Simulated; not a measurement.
BaTiO3: elastic-constant calculation (part 1 of 2)

The run: elastic-constant calculation of BaTiO3 (Pm-3m, 5 atoms in the cell). Method and program: DFT PBE, scalar-relativistic, plane waves, PAW, no spin polarisation.

It belongs to a series of runs on one base structure; here: elastic constants, atoms relaxed.

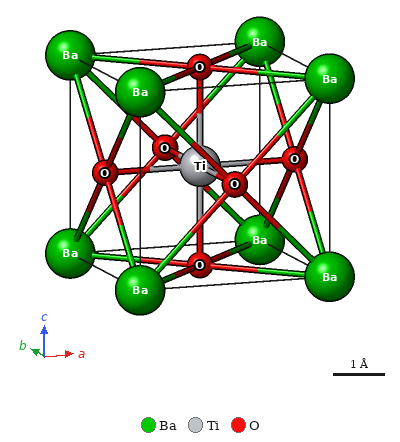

*The structure as given in the input (ball-and-stick view of the cell of the calculation, seen slightly off an axis). An atom can appear more than once, as a periodic image.*

Input file:
```yaml
crystal:
  lattice:
    - [4.02, 0.0, 0.0]
    - [0.0, 4.02, 0.0]
    - [0.0, 0.0, 4.02]
  atoms:
    - { symbol: Ba, position: [0.0, 0.0, 0.0] }
    - { symbol: Ti, position: [0.5, 0.5, 0.5] }
    - { symbol: O, position: [0.5, 0.5, 0.0] }
    - { symbol: O, position: [0.5, 0.0, 0.5] }
    - { symbol: O, position: [0.0, 0.5, 0.5] }
basis:
  ecutwfc: 420
kpoints:
  mp_grid: { grid: [8, 8, 8] }
hamiltonian:
  xc: pbe
scf:
  occupations: { method: fixed }
output:
  forces: true
  stress: true
  eigenvalues: true
elastic:
  mode: relaxed_ion
  stencil: two_point
```

Run on 2 threads of Oxide Virtual Turin-like (Zen 5), 32 GiB of memory available, shared host.

Launched with:
```bash
dft run input.yaml --threads 2 --pin off --max-ram 6144MiB --backend cpu --events-out ev --progress --plain --runs-dir out
```

Output:
```
Engine: dft, x86_64-unknown-linux-gnu
Pseudopotentials: kind: paw
Pseudopotential: Ba, paw, valence charge 10, recommended cutoff 420 eV (normal), Ba.paw
Pseudopotential: Ti, paw, valence charge 12, recommended cutoff 420 eV (normal), Ti.paw
Pseudopotential: O, paw, valence charge 6, recommended cutoff 420 eV (normal), O.paw
Functional definition: PBE
  parameter kappa = 0.804
  parameter beta = 0.06672455060314922
  exchange = pbe_x(kappa = kappa, mu = beta*pi^2/3)
  correlation = pbe_c(beta = beta)
Crystal: 5 atoms, lattice volume = 64.965 Å³
Basis set: ecut = 420 eV, 1309 PW (Γ), exchange–correlation on 54×54×54 points (8 copies of the dense FFT grid, shifted against one another)
Bands: 25, of which v1, the nominal top of the filled ones, is band 20 counted from 1 (19 counted from 0)
Symmetry: 48 space group operations
Space group: Pm-3m (ITA 221), of the structure as read, at distance tolerance 4.0e-5 Å
k-points: 35 of 512
Non-local potential: Ba, projectors of the file, l = 0: 3, l = 1: 2, l = 2: 2, l = 3: 2
Non-local potential: Ti, projectors of the file, l = 0: 3, l = 1: 2, l = 2: 3, l = 3: 1
Non-local potential: O, projectors of the file, l = 0: 2, l = 1: 2, l = 2: 1
PAW form: soft (Blöchl's): semilocal exchange-correlation on the pseudo side does not see the compensation charge
PAW one-centre angular grid: Ba, 194 points (default); XC on 64 Gauss nodes
PAW one-centre angular grid: Ti, 590 points (default); XC on 64 Gauss nodes
PAW one-centre angular grid: O, 110 points (default); XC on 64 Gauss nodes
Initial density: superposition of atomic densities (neutral atoms: chi_scale 0, normalization atom), corrected by the library's trained network
Initial wavefunctions: pseudopotential atomic-orbital guess
Functional: x = pbe(κ = 0.804, μ = 0.2195149727645171), c = pbe(β = 0.06672455060314922)
SCF iter   1: F=—  HF=-10159.566781 eV  |F-HF|=—  |Δ(HF+E_count)|=         —  Δρ=1.52e-3  dr2=7.80e-4  ethr=1.77e-3  ⟨swp⟩=4.4  Hψ=3690  notcnv=0  defer=71
preconditioner: auto → Resta (q_TF=auto, 2.516 Å⁻¹)  ε∞=5.9  [insulator: Δε(μ)=1.768 eV  Ē_g=11.743 eV  n_scr=18 (ndim 8)  ℏωp=26.1 eV  f_vac=0.000  ε∞_Penn≈5.9]
SCF iter   2: F=—  HF=-10159.567041 eV  |F-HF|=—  |Δ(HF+E_count)|=   2.60e-4  Δρ=8.85e-4  dr2=2.86e-4  ethr=1.95e-6  ⟨swp⟩=2.0  Hψ=1935  notcnv=0  defer=95
SCF iter   3: F=—  HF=-10159.567090 eV  |F-HF|=—  |Δ(HF+E_count)|=   4.85e-5  Δρ=4.44e-4  dr2=4.92e-5  ethr=7.14e-7  ⟨swp⟩=2.0  Hψ=1234  notcnv=0  defer=96
SCF iter   4: F=—  HF=-10159.566376 eV  |F-HF|=—  |Δ(HF+E_count)|=   7.14e-4  Δρ=1.82e-4  dr2=1.11e-5  ethr=1.23e-7  ⟨swp⟩=2.9  Hψ=1626  notcnv=0  defer=68
SCF iter   5: F=—  HF=-10159.566387 eV  |F-HF|=—  |Δ(HF+E_count)|=   1.08e-5  Δρ=3.33e-5  dr2=7.01e-7  ethr=2.78e-8  ⟨swp⟩=2.2  Hψ=1256  notcnv=0  defer=35
SCF iter   6: F=—  HF=-10159.566386 eV  |F-HF|=—  |Δ(HF+E_count)|=   6.75e-7  Δρ=4.50e-6  dr2=1.04e-8  ethr=1.75e-9  ⟨swp⟩=2.0  Hψ=1457  notcnv=0  defer=35
SCF iter   7: F=—  HF=-10159.566386 eV  |F-HF|=—  |Δ(HF+E_count)|=   9.81e-9  Δρ=1.36e-6  dr2=1.26e-9  ethr=2.61e-11  ⟨swp⟩=2.0  Hψ=1421  notcnv=0  defer=35
SCF iter   8: F=—  HF=-10159.566386 eV  |F-HF|=—  |Δ(HF+E_count)|=  5.88e-10  Δρ=2.15e-7  dr2=3.18e-11  ethr=3.16e-12  ⟨swp⟩=2.1  Hψ=1390  notcnv=0  defer=35
SCF iter   9: F=—  HF=-10159.566386 eV  |F-HF|=—  |Δ(HF+E_count)|=  5.28e-11  Δρ=3.64e-8  dr2=1.15e-12  ethr=7.94e-14 (applied; sched 1.00e-12)  ⟨swp⟩=2.0  Hψ=1440  notcnv=0  defer=35
SCF iter  10: F=-10159.566386 eV  HF=-10159.566386 eV  |F-HF|=0.00e0  |Δ(HF+E_count)|=  1.82e-12  Δρ=1.14e-8  dr2=8.35e-14  ethr=1.00e-12  ⟨swp⟩=11.1  Hψ=5003  notcnv=0
SCF 1 converged in 10 iterations: F = -10159.566386 eV  dr2 = 8.35e-14
  greatest PAW one-centre occupation: 0.999 electrons in one spin orbital (limit 2), on the Ti atom at site 1 (counted from 0), in its partial waves of l = 0
Crystal: 5 atoms, lattice volume = 64.835 Å³
Basis set: ecut = 420 eV, 1301 PW (Γ), exchange–correlation on 54×54×54 points (8 copies of the dense FFT grid, shifted against one another)
Symmetry: 16 space group operations
k-points: 75 of 512
Initial density: handed on by an earlier stage of this run
Initial wavefunctions: those handed on with the density
iter 1 solved again at ethr=1.37e-7 eV; its pass at ethr=3.10e-3 eV (dr2=5.47e-5 eV) is discarded
SCF iter   1: F=—  HF=-10159.567030 eV  |F-HF|=—  |Δ(HF+E_count)|=         —  Δρ=3.54e-4  dr2=6.47e-5  ethr=1.37e-7  ⟨swp⟩=2.1  Hψ=8422  notcnv=0  defer=209
preconditioner: auto → Resta (q_TF=auto, 2.517 Å⁻¹)  ε∞=5.9  [insulator: Δε(μ)=1.786 eV  Ē_g=11.777 eV  n_scr=18 (ndim 8)  ℏωp=26.1 eV  f_vac=0.000  ε∞_Penn≈5.9]
SCF iter   2: F=—  HF=-10159.566261 eV  |F-HF|=—  |Δ(HF+E_count)|=   7.69e-4  Δρ=2.11e-4  dr2=2.80e-5  ethr=1.37e-7  ⟨swp⟩=2.0  Hψ=2915  notcnv=0  defer=95
SCF iter   3: F=—  HF=-10159.566257 eV  |F-HF|=—  |Δ(HF+E_count)|=   4.34e-6  Δρ=1.03e-4  dr2=6.94e-6  ethr=6.99e-8  ⟨swp⟩=2.5  Hψ=2824  notcnv=0  defer=78
SCF iter   4: F=—  HF=-10159.566253 eV  |F-HF|=—  |Δ(HF+E_count)|=   3.16e-6  Δρ=4.38e-5  dr2=1.43e-6  ethr=1.73e-8  ⟨swp⟩=1.3  Hψ=2098  notcnv=0  defer=76
SCF iter   5: F=—  HF=-10159.566252 eV  |F-HF|=—  |Δ(HF+E_count)|=   1.34e-6  Δρ=1.06e-5  dr2=1.14e-7  ethr=3.56e-9  ⟨swp⟩=2.3  Hψ=2987  notcnv=0  defer=76
SCF iter   6: F=—  HF=-10159.566252 eV  |F-HF|=—  |Δ(HF+E_count)|=  1.38e-10  Δρ=3.57e-6  dr2=8.07e-9  ethr=2.85e-10  ⟨swp⟩=2.3  Hψ=3087  notcnv=0  defer=76
SCF iter   7: F=—  HF=-10159.566252 eV  |F-HF|=—  |Δ(HF+E_count)|=  9.55e-10  Δρ=2.54e-6  dr2=3.79e-9  ethr=2.02e-11  ⟨swp⟩=2.0  Hψ=2950  notcnv=0  defer=76
SCF iter   8: F=—  HF=-10159.566252 eV  |F-HF|=—  |Δ(HF+E_count)|=  2.93e-10  Δρ=5.73e-7  dr2=1.85e-10  ethr=9.47e-12  ⟨swp⟩=2.0  Hψ=2491  notcnv=0  defer=76
SCF iter   9: F=—  HF=-10159.566252 eV  |F-HF|=—  |Δ(HF+E_count)|=  1.56e-10  Δρ=8.84e-8  dr2=3.94e-12  ethr=4.62e-13 (applied; sched 1.00e-12)  ⟨swp⟩=2.0  Hψ=2998  notcnv=0  defer=76
SCF iter  10: F=-10159.566252 eV  HF=-10159.566252 eV  |F-HF|=1.82e-12  |Δ(HF+E_count)|=  5.46e-12  Δρ=1.06e-8  dr2=5.32e-14  ethr=1.00e-12  ⟨swp⟩=4.1  Hψ=8412  notcnv=0
SCF 2 converged in 10 iterations: F = -10159.566252 eV  dr2 = 5.32e-14
Crystal: 5 atoms, lattice volume = 65.095 Å³
iter 1 solved again at ethr=8.30e-10 eV; its pass at ethr=3.10e-3 eV (dr2=3.32e-7 eV) is discarded
SCF iter   1: F=—  HF=-10159.566976 eV  |F-HF|=—  |Δ(HF+E_count)|=         —  Δρ=4.18e-5  dr2=3.65e-7  ethr=8.30e-10  ⟨swp⟩=2.6  Hψ=8332  notcnv=0  defer=80
preconditioner: auto → Resta (q_TF=auto, 2.516 Å⁻¹)  ε∞=5.9  [insulator: Δε(μ)=1.774 eV  Ē_g=11.746 eV  n_scr=18 (ndim 8)  ℏωp=26.0 eV  f_vac=0.000  ε∞_Penn≈5.9]
SCF iter   2: F=—  HF=-10159.566209 eV  |F-HF|=—  |Δ(HF+E_count)|=   7.67e-4  Δρ=3.25e-5  dr2=5.92e-7  ethr=8.30e-10  ⟨swp⟩=2.9  Hψ=3468  notcnv=0  defer=82
SCF iter   3: F=—  HF=-10159.566209 eV  |F-HF|=—  |Δ(HF+E_count)|=   3.47e-7  Δρ=1.51e-5  dr2=5.24e-8  ethr=8.30e-10  ⟨swp⟩=2.2  Hψ=2356  notcnv=0  defer=83
SCF iter   4: F=—  HF=-10159.566209 eV  |F-HF|=—  |Δ(HF+E_count)|=   4.69e-7  Δρ=8.03e-6  dr2=1.21e-8  ethr=1.31e-10  ⟨swp⟩=1.7  Hψ=1986  notcnv=0  defer=85
SCF iter   5: F=—  HF=-10159.566210 eV  |F-HF|=—  |Δ(HF+E_count)|=   1.71e-7  Δρ=1.31e-6  dr2=5.99e-10  ethr=3.02e-11  ⟨swp⟩=1.9  Hψ=2307  notcnv=0  defer=86
SCF iter   6: F=—  HF=-10159.566210 eV  |F-HF|=—  |Δ(HF+E_count)|=  1.84e-10  Δρ=6.52e-7  dr2=1.48e-10  ethr=1.50e-12  ⟨swp⟩=1.9  Hψ=2298  notcnv=0  defer=86
SCF iter   7: F=—  HF=-10159.566210 eV  |F-HF|=—  |Δ(HF+E_count)|=  2.55e-11  Δρ=2.84e-7  dr2=3.15e-11  ethr=3.71e-13 (applied; sched 1.00e-12)  ⟨swp⟩=2.4  Hψ=2723  notcnv=0  defer=86
SCF iter   8: F=—  HF=-10159.566210 eV  |F-HF|=—  |Δ(HF+E_count)|=  1.82e-11  Δρ=1.04e-7  dr2=4.49e-12  ethr=7.88e-14 (applied; sched 1.00e-12)  ⟨swp⟩=2.1  Hψ=2373  notcnv=0  defer=86
SCF iter   9: F=-10159.566210 eV  HF=-10159.566210 eV  |F-HF|=0.00e0  |Δ(HF+E_count)|=    0.00e0  Δρ=7.90e-9  dr2=1.88e-14  ethr=1.00e-12  ⟨swp⟩=4.0  Hψ=7966  notcnv=0
SCF 3 converged in 9 iterations: F = -10159.566210 eV  dr2 = 1.88e-14
Symmetry: 8 space group operations
k-points: 105 of 512
iter 1 solved again at ethr=8.48e-9 eV; its pass at ethr=3.10e-3 eV (dr2=3.39e-6 eV) is discarded
SCF iter   1: F=—  HF=-10159.567128 eV  |F-HF|=—  |Δ(HF+E_count)|=         —  Δρ=9.78e-5  dr2=4.85e-6  ethr=8.48e-9  ⟨swp⟩=3.2  Hψ=12898  notcnv=0  defer=309
preconditioner: auto → Resta (q_TF=auto, 2.516 Å⁻¹)  ε∞=5.9  [insulator: Δε(μ)=1.777 eV  Ē_g=11.762 eV  n_scr=18 (ndim 8)  ℏωp=26.1 eV  f_vac=0.000  ε∞_Penn≈5.9]
SCF iter   2: F=—  HF=-10159.566362 eV  |F-HF|=—  |Δ(HF+E_count)|=   7.66e-4  Δρ=6.34e-5  dr2=2.40e-6  ethr=8.48e-9  ⟨swp⟩=2.4  Hψ=4537  notcnv=0  defer=309
SCF iter   3: F=—  HF=-10159.566362 eV  |F-HF|=—  |Δ(HF+E_count)|=   1.44e-7  Δρ=5.11e-5  dr2=1.73e-6  ethr=6.01e-9  ⟨swp⟩=2.6  Hψ=4643  notcnv=0  defer=309
SCF iter   4: F=—  HF=-10159.566362 eV  |F-HF|=—  |Δ(HF+E_count)|=   2.13e-7  Δρ=1.11e-5  dr2=4.43e-8  ethr=4.32e-9  ⟨swp⟩=2.8  Hψ=4194  notcnv=0  defer=309
SCF iter   5: F=—  HF=-10159.566362 eV  |F-HF|=—  |Δ(HF+E_count)|=   1.12e-8  Δρ=5.38e-6  dr2=9.29e-9  ethr=1.11e-10  ⟨swp⟩=1.7  Hψ=2827  notcnv=0  defer=309
SCF iter   6: F=—  HF=-10159.566362 eV  |F-HF|=—  |Δ(HF+E_count)|=   4.37e-9  Δρ=1.54e-6  dr2=1.25e-9  ethr=2.32e-11  ⟨swp⟩=2.3  Hψ=4181  notcnv=0  defer=309
SCF iter   7: F=—  HF=-10159.566362 eV  |F-HF|=—  |Δ(HF+E_count)|=  1.98e-10  Δρ=3.58e-7  dr2=4.96e-11  ethr=3.13e-12  ⟨swp⟩=2.0  Hψ=4019  notcnv=0  defer=309
SCF iter   8: F=—  HF=-10159.566362 eV  |F-HF|=—  |Δ(HF+E_count)|=  3.46e-11  Δρ=8.35e-8  dr2=3.08e-12  ethr=1.24e-13 (applied; sched 1.00e-12)  ⟨swp⟩=2.0  Hψ=4173  notcnv=0  defer=309
SCF iter   9: F=—  HF=-10159.566362 eV  |F-HF|=—  |Δ(HF+E_count)|=    0.00e0  Δρ=2.41e-8  dr2=2.63e-13  ethr=7.69e-15 (applied; sched 1.00e-12)  ⟨swp⟩=2.2  Hψ=4605  notcnv=0  defer=309
SCF iter  10: F=-10159.566362 eV  HF=-10159.566362 eV  |F-HF|=1.82e-12  |Δ(HF+E_count)|=  3.64e-12  Δρ=3.84e-9  dr2=7.67e-15  ethr=1.00e-12  ⟨swp⟩=4.9  Hψ=9368  notcnv=0
SCF 4 converged in 10 iterations: F = -10159.566362 eV  dr2 = 7.67e-15
iter 1 solved again at ethr=7.28e-10 eV; its pass at ethr=3.10e-3 eV (dr2=2.91e-7 eV) is discarded
```

Timing: the PBE elastic-constant run behind this (5 atoms in its input) needed 24 s of wall time on 2 threads of virtual AMD Turin (Zen 5). The machine was shared, and the program was a development build.
